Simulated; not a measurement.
# Mo(110) / 5.5 Å vacuum / Ta(110): current against voltage

How does Mo(110) / 5.5 Å vacuum / Ta(110) conduct as the bias rises, and where does the voltage fall?

Calculated with an electronic-structure code; plane-wave DFT, PBEsol, PAW files; density and current solved under bias between two reservoirs (Landauer), atoms on ideal sites.

## 1. The starting structure

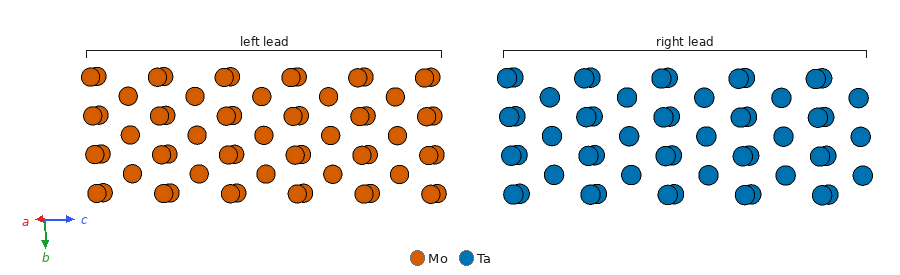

Start, viewed from the side, with the c axis across the page; molybdenum orange, tantalum blue. 1×3×1 cells are drawn. Some periodic images of atoms are drawn too.

The cell holds 21 atoms: 11 Mo and 10 Ta. Its edges and angles: a = 2.725 Å, b = 2.725 Å, c = 64.899 Å, α = 90.0°, β = 90.0°, γ = 109.5°. It derives from Mo and Ta. Regions: left lead, 11 atoms (11 Mo); right lead, 10 atoms (10 Ta). Vacuum lies along c.

## 2. Current against voltage

The density is solved on a 8×8 mesh with one point along the slab's normal, since vacuum closes the cell; the transmission takes a finer 16×16 mesh, because tunnelling weighs small parts of the zone. The current is taken at 300 K, and the energy step of 0.036 eV resolves that Fermi function; the density is filled with the wider smearing of 0.1 eV, which the coarser mesh needs. The outer part of each lead acts as a reservoir. Both signs of the bias are run because the two electrodes differ.

Contents of input.yaml:

```yaml
crystal:
  lattice:
    - [1.5735, -2.2252650404, 0.0]
    - [1.5735, 2.2252650404, 0.0]
    - [0.0, 0.0, 64.899195438]
  atoms:
    - { symbol: Mo, position: [0.0, 0.0, 0.1078595806] }
    - { symbol: Mo, position: [0.5, 0.5, 0.1421476026] }
    - { symbol: Mo, position: [0.0, 0.0, 0.1764356246] }
    - { symbol: Mo, position: [0.5, 0.5, 0.2107236466] }
    - { symbol: Mo, position: [0.0, 0.0, 0.2450116685] }
    - { symbol: Mo, position: [0.5, 0.5, 0.2792996905] }
    - { symbol: Mo, position: [0.0, 0.0, 0.3135877125] }
    - { symbol: Mo, position: [0.5, 0.5, 0.3478757345] }
    - { symbol: Mo, position: [0.0, 0.0, 0.3821637565] }
    - { symbol: Mo, position: [0.5, 0.5, 0.4164517785] }
    - { symbol: Mo, position: [0.0, 0.0, 0.4507398005] }
    - { symbol: Ta, position: [0.0, 0.0, 0.5354866138] }
    - { symbol: Ta, position: [0.5, 0.5, 0.5751148144] }
    - { symbol: Ta, position: [0.0, 0.0, 0.6147430151] }
    - { symbol: Ta, position: [0.5, 0.5, 0.6543712157] }
    - { symbol: Ta, position: [0.0, 0.0, 0.6939994163] }
    - { symbol: Ta, position: [0.5, 0.5, 0.7336276169] }
    - { symbol: Ta, position: [0.0, 0.0, 0.7732558175] }
    - { symbol: Ta, position: [0.5, 0.5, 0.8128840182] }
    - { symbol: Ta, position: [0.0, 0.0, 0.8525122188] }
    - { symbol: Ta, position: [0.5, 0.5, 0.8921404194] }
kpoints:
  mp_grid: { grid: [8, 8, 1] }
hamiltonian:
  xc: pbesol
scf:
  occupations: { method: fermi_dirac, width: 0.1 }
  max_iter: 80
output:
  current_voltage:
    leads: [[4, 6], [15, 17]]
    bias: [0.8, -0.8, 1.6, -1.6]
    kmesh: [16, 16]
    de: 0.036
    electrode_ends: [10, 11]
  write_potential: true
  write_density: true
  volumetric_format: npy
  elf: true
```

The run is started by

```bash
$ dft run input.yaml --threads 4 --pin off --max-ram 15360MiB --backend cpu --events-out ev --progress --plain --runs-dir out
```

Numbers of over 12 decimals in the logs are rounded to 6 here.

Log:

```text
Engine: dft, aarch64-unknown-linux-gnu
Pseudopotentials: kind: paw
Pseudopotential: Mo, paw, valence charge 14, recommended cutoff 420 eV (normal), Mo.paw
Pseudopotential: Ta, paw, valence charge 13, recommended cutoff 420 eV (normal), Ta.paw
Functional definition: PBEsol
  exchange = pbesol_x
  correlation = pbesol_c
Crystal: 21 atoms, lattice volume = 454.483 Å³
Basis set: ecut = 420 eV, 9051 PW (Γ)
Bands: 171, of which v1, the nominal top of the filled ones, is band 142 counted from 1 (141 counted from 0)
Symmetry: 4 space group operations
Space group: Cmm2 (ITA 35), of the structure as read, at distance tolerance 7.7e-5 Å
k-points: 21 of 64
Non-local potential: Mo, projectors of the file, l = 0: 3, l = 1: 2, l = 2: 2, l = 3: 1
Non-local potential: Ta, projectors of the file, l = 0: 3, l = 1: 2, l = 2: 2, l = 3: 1
PAW form: soft (Blöchl's): semilocal exchange-correlation on the pseudo side does not see the compensation charge
PAW frozen core: Mo, regenerated for the run's functional, and the local potential with it (the file was generated under x = pbe(κ = 0.804, μ = 0.219515), c = pbe(β = 0.066725))
PAW frozen core: Ta, regenerated for the run's functional, and the local potential with it (the file was generated under x = pbe(κ = 0.804, μ = 0.219515), c = pbe(β = 0.066725))
PAW one-centre angular grid: Mo, 590 points (default); XC on 64 Gauss nodes
PAW one-centre angular grid: Ta, 590 points (default); XC on 64 Gauss nodes
Initial density: superposition of atomic densities (neutral atoms: chi_scale 0, normalization atom), corrected by the library's trained network
Initial wavefunctions: pseudopotential atomic-orbital guess
Functional: x = pbesol(κ = 0.804, μ = 0.123457), c = pbesol(β = 0.046)
SCF iter   1: F=—  HF=-151931.697568 eV  |F-HF|=—  |Δ(HF+E_count)|=         —  Δρ=1.24e-2  dr2=1.93e2  ethr=1.77e-3  ⟨swp⟩=8.1  Hψ=16168  notcnv=0  defer=4
preconditioner: auto → LDOS  [metal: Δε(μ)=0.019 eV  Ē_g=4.087 eV  σ=0.100 eV  W_gap=0.05  n_scr=104 (ndim 8)  ℏωp=18.8 eV  f_vac=0.191  D(μ)=16.30/eV (n_scr^D=112)  β→1.0]
SCF iter   2: F=—  HF=-151931.380843 eV  |F-HF|=—  |Δ(HF+E_count)|=   3.17e-1  Δρ=4.97e-3  dr2=1.29e1  ethr=1.77e-3  ⟨swp⟩=1.9  Hψ=4355  notcnv=0  defer=4
SCF iter   3: F=—  HF=-151931.347941 eV  |F-HF|=—  |Δ(HF+E_count)|=   3.29e-2  Δρ=7.65e-4  dr2=5.71e-1  ethr=1.77e-3  ⟨swp⟩=1.1  Hψ=3586  notcnv=0  defer=4
SCF iter   4: F=—  HF=-151931.346487 eV  |F-HF|=—  |Δ(HF+E_count)|=   1.45e-3  Δρ=2.10e-4  dr2=8.71e-4  ethr=2.01e-4  ⟨swp⟩=1.4  Hψ=3690  notcnv=0  defer=5
SCF iter   5: F=—  HF=-151931.345161 eV  |F-HF|=—  |Δ(HF+E_count)|=   1.33e-3  Δρ=5.00e-5  dr2=3.93e-4  ethr=3.07e-7  ⟨swp⟩=2.9  Hψ=5576  notcnv=0  defer=5
SCF iter   6: F=—  HF=-151931.345164 eV  |F-HF|=—  |Δ(HF+E_count)|=   3.01e-6  Δρ=2.78e-5  dr2=2.27e-5  ethr=1.38e-7  ⟨swp⟩=1.3  Hψ=3610  notcnv=0  defer=5
SCF iter   7: F=—  HF=-151931.345473 eV  |F-HF|=—  |Δ(HF+E_count)|=   3.09e-4  Δρ=1.04e-5  dr2=1.23e-5  ethr=8.01e-9  ⟨swp⟩=2.4  Hψ=4831  notcnv=0  defer=5
SCF iter   8: F=—  HF=-151931.345473 eV  |F-HF|=—  |Δ(HF+E_count)|=   2.88e-8  Δρ=3.82e-6  dr2=5.81e-7  ethr=4.33e-9  ⟨swp⟩=1.3  Hψ=3668  notcnv=0  defer=5
SCF iter   9: F=—  HF=-151931.345473 eV  |F-HF|=—  |Δ(HF+E_count)|=   6.96e-9  Δρ=1.21e-6  dr2=2.05e-7  ethr=3.52e-11  ⟨swp⟩=14.9  Hψ=11608  notcnv=0
SCF iter  10: F=-151931.345473 eV  HF=-151931.345473 eV  |F-HF|=2.76e-9  |Δ(HF+E_count)|=   1.63e-9  Δρ=3.69e-7  dr2=3.92e-9  ethr=3.52e-11  ⟨swp⟩=2.0  Hψ=5769  notcnv=0
SCF 1 converged in 10 iterations: F = -151931.345473 eV  dr2 = 3.92e-9
  greatest PAW one-centre occupation: 1.000 electrons in one spin orbital (limit 2), on the Ta atom at site 17 (counted from 0), in its partial waves of l = 0
bias +0 V, iteration  1: dr2 2.42e-1 eV, mean Fermi level 14.2429 eV
bias +0 V, iteration  2: dr2 1.43e-3 eV, mean Fermi level 14.2433 eV
bias +0 V, iteration  3: dr2 3.24e-4 eV, mean Fermi level 14.2435 eV
bias +0 V, iteration  4: dr2 4.87e-5 eV, mean Fermi level 14.2437 eV
bias +0 V, iteration  5: dr2 6.69e-6 eV, mean Fermi level 14.2439 eV
bias +0 V, iteration  6: dr2 4.73e-7 eV, mean Fermi level 14.2440 eV
bias +0 V, iteration  7: dr2 2.06e-8 eV, mean Fermi level 14.2440 eV
bias +0.8 V, iteration  1: dr2 1.62e3 eV, mean Fermi level 14.3088 eV
bias +0.8 V, iteration  2: dr2 1.08e2 eV, mean Fermi level 14.2635 eV
bias +0.8 V, iteration  3: dr2 1.90e0 eV, mean Fermi level 14.2482 eV
bias +0.8 V, iteration  4: dr2 9.69e-2 eV, mean Fermi level 14.2451 eV
bias +0.8 V, iteration  5: dr2 1.10e-3 eV, mean Fermi level 14.2454 eV
bias +0.8 V, iteration  6: dr2 1.36e-4 eV, mean Fermi level 14.2456 eV
bias +0.8 V, iteration  7: dr2 4.86e-5 eV, mean Fermi level 14.2455 eV
bias +0.8 V, iteration  8: dr2 2.32e-5 eV, mean Fermi level 14.2456 eV
bias +0.8 V, iteration  9: dr2 1.63e-6 eV, mean Fermi level 14.2456 eV
bias +0.8 V, iteration 10: dr2 6.18e-8 eV, mean Fermi level 14.2456 eV
bias -0.8 V, iteration  1: dr2 2.04e0 eV, mean Fermi level 14.2409 eV
bias -0.8 V, iteration  2: dr2 2.19e-1 eV, mean Fermi level 14.2413 eV
bias -0.8 V, iteration  3: dr2 2.72e-2 eV, mean Fermi level 14.2411 eV
bias -0.8 V, iteration  4: dr2 8.20e-4 eV, mean Fermi level 14.2412 eV
bias -0.8 V, iteration  5: dr2 2.93e-5 eV, mean Fermi level 14.2410 eV
bias -0.8 V, iteration  6: dr2 5.62e-6 eV, mean Fermi level 14.2410 eV
bias -0.8 V, iteration  7: dr2 9.64e-7 eV, mean Fermi level 14.2410 eV
bias -0.8 V, iteration  8: dr2 1.29e-7 eV, mean Fermi level 14.2410 eV
bias -0.8 V, iteration  9: dr2 1.59e-8 eV, mean Fermi level 14.2410 eV
bias +1.6 V, iteration  1: dr2 9.66e0 eV, mean Fermi level 14.2486 eV
bias +1.6 V, iteration  2: dr2 3.42e-1 eV, mean Fermi level 14.2452 eV
bias +1.6 V, iteration  3: dr2 7.77e-2 eV, mean Fermi level 14.2503 eV
bias +1.6 V, iteration  4: dr2 2.83e-2 eV, mean Fermi level 14.2505 eV
bias +1.6 V, iteration  5: dr2 4.10e-4 eV, mean Fermi level 14.2504 eV
bias +1.6 V, iteration  6: dr2 9.21e-4 eV, mean Fermi level 14.2500 eV
bias +1.6 V, iteration  7: dr2 6.62e-5 eV, mean Fermi level 14.2501 eV
bias +1.6 V, iteration  8: dr2 4.85e-6 eV, mean Fermi level 14.2502 eV
bias +1.6 V, iteration  9: dr2 2.15e-7 eV, mean Fermi level 14.2502 eV
bias +1.6 V, iteration 10: dr2 1.55e-7 eV, mean Fermi level 14.2501 eV
bias +1.6 V, iteration 11: dr2 1.26e-8 eV, mean Fermi level 14.2502 eV
bias -1.6 V, iteration  1: dr2 9.92e0 eV, mean Fermi level 14.2332 eV
bias -1.6 V, iteration  2: dr2 2.12e0 eV, mean Fermi level 14.2353 eV
bias -1.6 V, iteration  3: dr2 2.25e-1 eV, mean Fermi level 14.2369 eV
bias -1.6 V, iteration  4: dr2 1.24e-2 eV, mean Fermi level 14.2381 eV
bias -1.6 V, iteration  5: dr2 1.31e-3 eV, mean Fermi level 14.2381 eV
bias -1.6 V, iteration  6: dr2 2.48e-3 eV, mean Fermi level 14.2362 eV
bias -1.6 V, iteration  7: dr2 6.86e-5 eV, mean Fermi level 14.2368 eV
bias -1.6 V, iteration  8: dr2 2.93e-5 eV, mean Fermi level 14.2371 eV
bias -1.6 V, iteration  9: dr2 1.98e-6 eV, mean Fermi level 14.2370 eV
bias -1.6 V, iteration 10: dr2 7.09e-7 eV, mean Fermi level 14.2369 eV
bias -1.6 V, iteration 11: dr2 6.59e-8 eV, mean Fermi level 14.2369 eV
transmission: 325 of 3212 steps passed
transmission: 643 of 3212 steps passed
[...]
transmission: 3212 of 3212 steps passed
WARN: The output density's exchange-correlation potential varies sharply where the density is thin. Do not read a vacuum level from v_tot or v_xc, or from such a field of the output density. On a cell that repeats whose density bears no net charge and no dipole along the vacuum's axis use v_es (v_loc + v_h of the components); under efield.dipole_correction with no amplitude use v_es + v_field, which holds any externa [...]
SCF converged after 10 iterations
Free energy (F): -151931.345473 eV
Harris-Foulkes:  -151931.345473 eV  (|F-HF|=2.76e-9)
Internal energy: -151930.680413 eV  (E = F + TS)
E sigma→0 (E₀):  -151931.012943 eV
Entropy (-TS):   -0.665059 eV (-31.669 meV/atom)
Fermi energy:    14.239863 eV
--- Per-component energies (eV) ---
  E_band       = -3254.699987
  E_kinetic    = 8502.827726
  E_local      = -347059.940397  (includes V_loc(G=0)·N_el)
  E_nonlocal   = 1771.389378
  E_hartree    = 170410.709818
  E_xc         = -4168.606266
  E_vxc        = -4541.234174  (∫ρ·V_xc dr)
  E_paw        = -117308.177530  (= ΣΔE_a)
  E_vpaw       = -2749.139600  (= ΣTr[D̂ρ^β])
  E_aug_tail   = 0.001867  (compensation charges beyond the density's cutoff)
  E_ewald      = 135916.676232
  E_core_change = 4.438757  (= ΣΔE_core)
  E_smearing   = -0.665059  (= −TS)
  E_closure    = -0.000000  (closes the sum)
  Σ components = -151931.345473   (vs F -151931.345473, Δ=0.00e0)
--- Band table (eV; the first three rows and the last of 21) ---
  k-point 0: bands = [... 138 lower, 13.6728, 13.6814, 13.7087, 13.8039, 13.8536, 13.9699, 14.0095, 14.1086, ... 25 higher]
  k-point 1: bands = [... 138 lower, 13.6457, 13.7006, 13.7065, 13.7741, 13.8247, 13.8356, 13.9706, 14.0422, ... 25 higher]
  k-point 2: bands = [... 138 lower, 13.5493, 13.6132, 13.6462, 13.7045, 13.8263, 13.9620, 14.1067, 14.2498, ... 25 higher]
  k-point 20: bands = [... 138 lower, 15.2650, 15.2970, 15.3798, 15.5046, 15.5090, 15.6977, 15.7981, 15.8550, ... 25 higher]
--- Current–voltage curve ---
  leads      : [4, 6] from 7.00 to 29.25 and [15, 17] from 34.75 to 57.90 Å, reservoirs outside 21.16 and 43.17
  electrodes : end at 29.25 and 34.75 Å
  density    : 257 bands, filled at a thermal energy of 1.000e-1 eV; current at 300 K
  bias (V)   current (A)   every other point   every other energy   edges, levels   drop (V)   electrons moved   misfit (meV)   iterations
        +0      0.0000e0            0.0000e0             0.0000e0        0.0000e0     +0.000            0.00e0           77.0   7
      +0.8     2.2963e-6           2.3144e-6            2.2786e-6       9.0431e-8     +0.770           6.47e-3           86.7   10
      -0.8    -8.3562e-6          -7.5664e-6           -8.3283e-6       1.9254e-7     -0.718          -4.14e-3           70.5   9
      +1.6     3.8163e-6           3.2185e-6            3.8232e-6       5.6066e-8     +1.549           1.85e-2           96.7   11
      -1.6    -1.3376e-5          -1.2296e-5           -1.3371e-5       2.8198e-7     -1.450          -1.27e-2           91.8   11
  At 0 V the conductance is 8.5218e-6 S, 1.2169e14 S/m².
```

The job ended after 42 min (4 threads of Arm Neoverse V1, shared host; peak memory 4.3 GiB; 2 h of CPU time).

Reading the cycles: dr2 is the Hartree energy of the density residual (eV), the measure of convergence; HF is the Harris–Foulkes estimate of the energy, which meets the free energy F at convergence.

This step gave:

- free energy: -151931.3455 eV
- energy at zero smearing: -151931.0129 eV
- Fermi energy: 14.24 eV
- conductance at 0 V: 1.22e14 S/m²
- conductance at 0 V per cell: 0.1100 G₀
- current at 0.8 V: 2.30e-6 A
- voltage drop at 0.8 V: 0.7702 V
- current at -0.8 V: -8.36e-6 A
- voltage drop at -0.8 V: -0.7183 V
- current at 1.6 V: 3.82e-6 A
- voltage drop at 1.6 V: 1.549 V
- current at -1.6 V: -1.34e-5 A
- voltage drop at -1.6 V: -1.450 V
- cell area: 7.003 Å²
- I/V at the lowest positive bias, per cell: 0.03705 G₀

Cell area 7.003 Å². Current through one cell, I against bias:

| bias (V) | current through one cell, I (μA) |
| --- | --- |
| -1.60 | -13.4 |
| -0.80 | -8.36 |
| 0.00 | 0 |
| 0.80 | 2.30 |
| 1.60 | 3.82 |

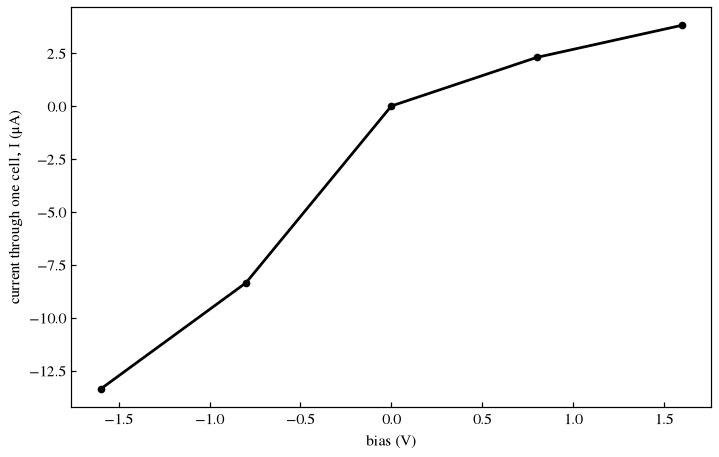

Current through one cell, I, plotted against bias.

Curves for up to five of the biases; the window between the two Fermi levels is ±V/2. The transmission per spin, zone mean by energy, zero at the mean Fermi level; read off at these points:

| energy (eV) | 0 V | 0.8 V | -0.8 V | 1.6 V | -1.6 V |
| --- | --- | --- | --- | --- | --- |
| -1.000 | - | - | - | 0.0898 | 0.00697 |
| -0.828 | - | - | - | 0.113 | 0.0317 |
| -0.750 | - | - | - | 0.0907 | 0.0473 |
| -0.612 | - | 0.0978 | 0.0927 | 0.0802 | 0.0599 |
| -0.500 | - | 0.0691 | 0.117 | 0.0661 | 0.0630 |
| -0.360 | - | 0.0609 | 0.166 | 0.0331 | 0.0880 |
| -0.250 | 0.0987 | 0.0563 | 0.147 | 0.0170 | 0.128 |
| -0.108 | 0.131 | 0.0348 | 0.149 | 0.00987 | 0.147 |
| 0.000 | 0.107 | 0.0278 | 0.144 | 0.00436 | 0.160 |
| 0.250 | 0.0762 | 0.0345 | 0.110 | 0.00504 | 0.146 |
| 0.288 | 0.0648 | 0.0399 | 0.117 | 0.0116 | 0.162 |
| 0.500 | - | 0.0142 | 0.0636 | 0.0124 | 0.117 |
| 0.750 | - | - | - | 0.0382 | 0.100 |
| 0.792 | - | - | - | 0.0441 | 0.0942 |
| 1.000 | - | - | - | 0.0307 | 0.0336 |

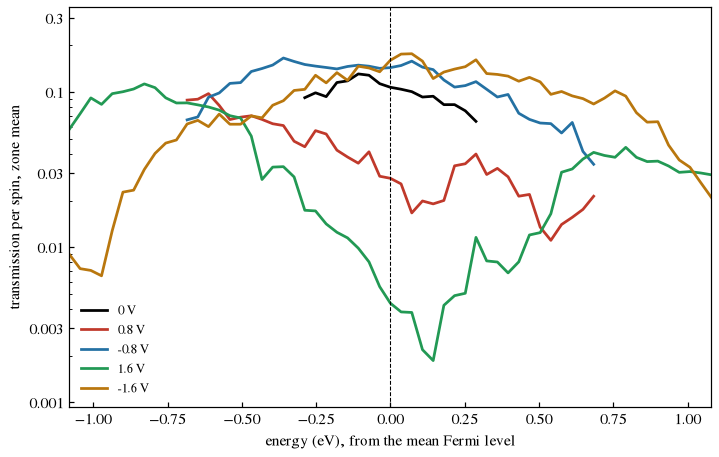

Transmission per spin, zone mean, plotted against energy.

Table of open channels of the leads at 0 V, zone mean by energy, zero at the Fermi level:

| energy (eV) | channels left | channels right |
| --- | --- | --- |
| -0.288 | 1.01 | 1.43 |
| -0.252 | 0.961 | 1.38 |
| -0.216 | 0.977 | 1.37 |
| -0.180 | 1.04 | 1.38 |
| -0.144 | 1.02 | 1.34 |
| -0.108 | 1.12 | 1.29 |
| -0.072 | 1.12 | 1.31 |
| -0.036 | 1.09 | 1.24 |
| 0.000 | 1.10 | 1.30 |
| 0.036 | 1.09 | 1.21 |
| 0.072 | 1.07 | 1.21 |
| 0.108 | 1.10 | 1.18 |
| 0.144 | 1.07 | 1.18 |
| 0.180 | 1.12 | 1.16 |
| 0.216 | 1.19 | 1.15 |
| 0.252 | 1.19 | 1.12 |
| 0.288 | 1.26 | 1.05 |

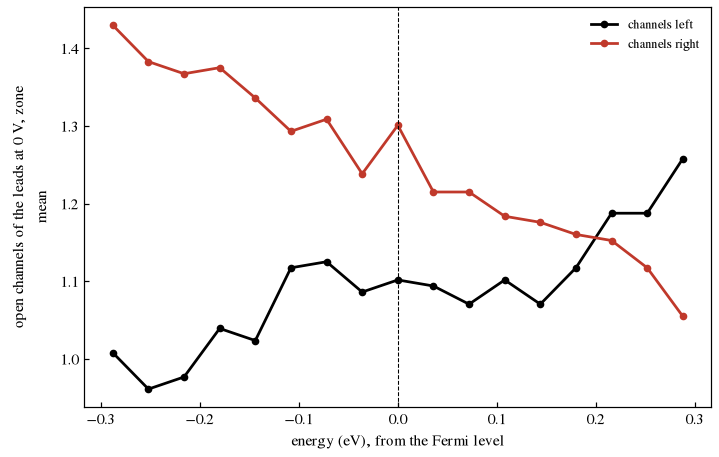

Open channels of the leads at 0 V, zone mean, plotted against energy.

Table of Hartree potential energy less that at 0 V, planar mean by z:

| z (Å) | 0.8 V (eV) | -0.8 V (eV) | 1.6 V (eV) | -1.6 V (eV) |
| --- | --- | --- | --- | --- |
| 0 | -0.00699 | 0.00438 | -0.0113 | 0.00951 |
| 5 | 0.384 | -0.385 | 0.771 | -0.772 |
| 10 | 0.402 | -0.402 | 0.807 | -0.806 |
| 15 | 0.397 | -0.388 | 0.799 | -0.784 |
| 20 | 0.388 | -0.367 | 0.781 | -0.737 |
| 25 | 0.375 | -0.351 | 0.771 | -0.688 |
| 30 | 0.370 | -0.327 | 0.781 | -0.676 |
| 35 | -0.326 | 0.317 | -0.684 | 0.621 |
| 40 | -0.379 | 0.362 | -0.763 | 0.718 |
| 45 | -0.387 | 0.367 | -0.775 | 0.739 |
| 50 | -0.397 | 0.392 | -0.792 | 0.785 |
| 55 | -0.399 | 0.397 | -0.794 | 0.793 |
| 60 | -0.387 | 0.386 | -0.774 | 0.772 |

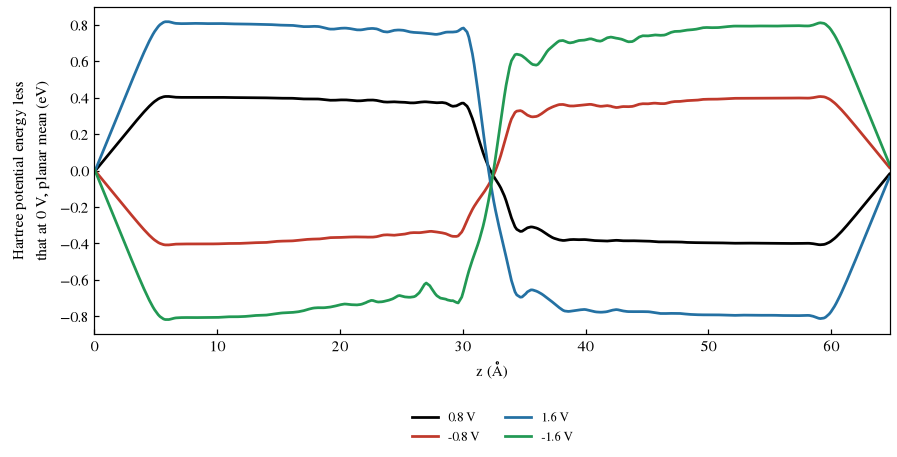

Hartree potential energy less that at 0 V, planar mean against z.

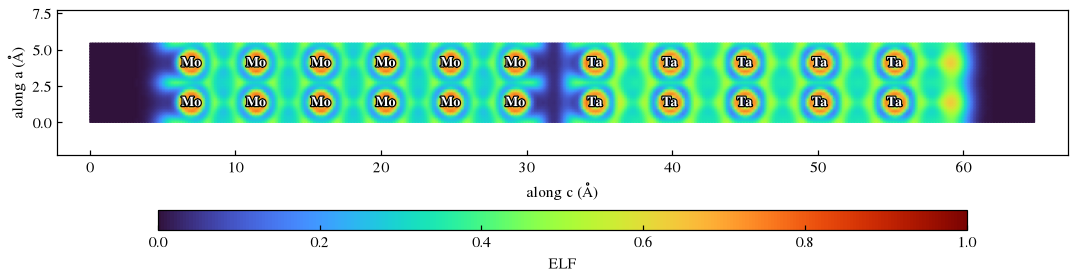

ELF in the ca plane at fractional y = 0.000, with atoms of Mo and Ta within 0.2 Å of it. It is the smooth field of the valence electrons, not physical close to the nuclei. The map starts off the cell's origin, so that atoms lie inside it.

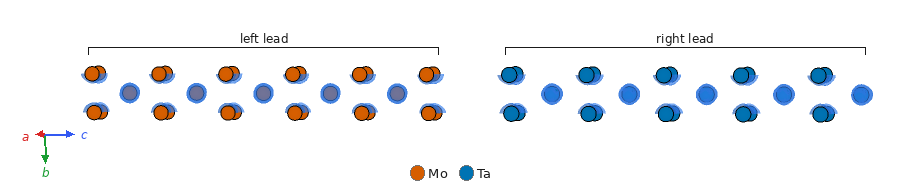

Surface of ELF = 0.7.

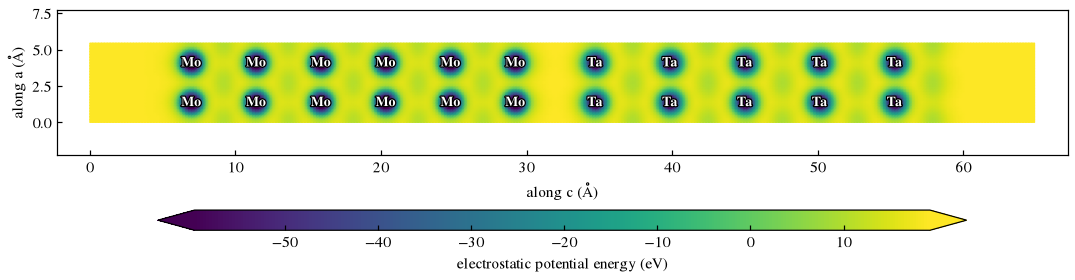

Electrostatic potential energy in the ca plane at fractional y = 0.000, with atoms of Mo and Ta within 0.2 Å of it. With pseudopotentials it is smooth inside the atoms' cores, unlike the true potential. The map starts off the cell's origin, so that atoms lie inside it.

(Continued in part 2 of 2.)

[Logs are printed without paths, hosts, clocks, repeated set-up lines and the standing remarks that a program may print on its own settings, such as how far it seeks lower states.]

[Hosts, paths, dates, database ids (printed as entryN), source tags and the programs' standing remarks are cut or masked in the printed files.]
